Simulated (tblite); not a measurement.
# Run report: C6H8ClNSi, frequency calculation

- system: C6H8ClNSi
- method: GFN2-xTB harmonic vibrations, gas phase (tblite 0.8.0)

It belongs to a series of runs on one base structure; here: H on C replaced by CH=NMe.

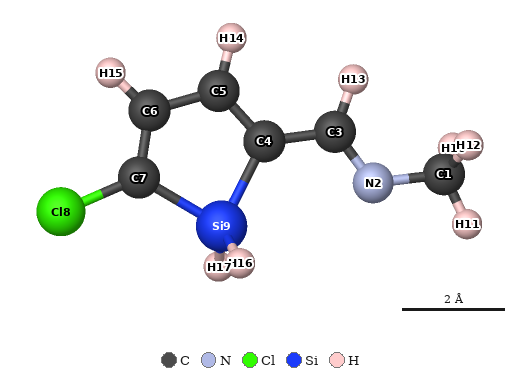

**Figure 1.** The input geometry (ball-and-stick view, seen at a tilt; atoms are numbered from 1 in the order of the input).

**Input file**
```
{"job": {"kind": "ir", "xc": "GFN2-xTB", "basis": "xTB"}, "charge": 0, "multiplicity": 1}
C      3.235173    -0.738498     0.051579
N      1.805671    -0.724880    -0.061772
C      1.166445     0.363523     0.058706
C     -0.258455     0.359353    -0.058702
C     -1.048481     1.453095     0.050053
C     -2.468664     1.251260    -0.101358
C     -2.837050    -0.020150    -0.336359
Cl    -4.471071    -0.481710    -0.548460
Si    -1.311352    -1.173588    -0.393711
H      3.703929    -0.103426    -0.706309
H      3.575273    -1.763960    -0.084694
H      3.563791    -0.381321     1.032303
H      1.656746     1.331341     0.253116
H     -0.667018     2.446938     0.241460
H     -3.152936     2.083305    -0.026401
H     -1.350654    -2.140254     0.697214
H     -1.148346    -1.748996    -1.723622
```

The first line tells a small driver script what to run in tblite; the rest is the geometry in Å.

Run on 1 CPU thread, shared host.

Command:
```bash
OMP_NUM_THREADS=1 python <driver script> task.json out
```

**The program's output**
```
mode    cm-1     km/mol
  1    -192.0      0.03
  2      58.9      0.24
  3      76.5      2.85
  4     135.3      1.69
  5     176.5     11.93
  6     216.6      6.59
  7     268.8      0.07
  8     279.8      0.20
  9     347.9      8.11
 10     355.1      2.61
 11     386.5      0.04
 12     495.4      2.22
 13     528.8     86.52
 14     540.9     23.43
 15     550.8      9.93
 16     602.3     85.33
 17     629.6      9.90
 18     714.0     35.16
 19     740.7    140.89
 20     826.1     29.22
 21     877.6      1.33
 22     908.5      0.51
 23     956.4     45.41
 24    1060.0     12.12
 25    1069.7      0.19
 26    1076.3      6.12
 27    1119.1     15.56
 28    1214.5      1.27
 29    1253.9      0.82
 30    1292.7     36.41
 31    1336.7      6.36
 32    1386.9     10.53
 33    1467.2      7.76
 34    1480.9      4.63
 35    1503.0    235.37
 36    1597.6      6.06
 37    1666.4     54.92
 38    2304.7     93.80
 39    2309.0    343.46
 40    2800.6    155.22
 41    2933.5     34.93
 42    2945.1     75.48
 43    3018.0     33.88
 44    3056.3     40.69
 45    3080.1     28.78
```

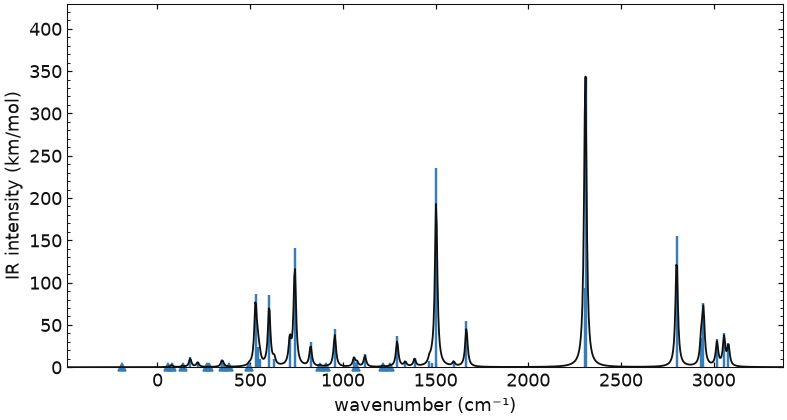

**Figure 2.** Harmonic infrared spectrum, unscaled: sticks (degenerate modes added up, dark ones marked on the axis) with a Lorentzian envelope of 16 cm⁻¹ full width, scaled to the tallest stick; imaginary modes are drawn at negative wavenumbers. 45 modes from 192i to 3080 cm⁻¹, 1 imaginary beyond 8i (192i cm⁻¹): a first-order saddle point, if the geometry is stationary. The strongest line is at 2309 cm⁻¹ (343 km/mol).

**Results in brief**

```tsv
quantity	value
outcome	converged
total energy	−709.0118 eV
zero-point energy	73.8310 kcal/mol
wall time	0.67 s
peak memory	0.18 GiB
```

Hardware used: one thread of Arm Neoverse V2. The machine was shared with other jobs.
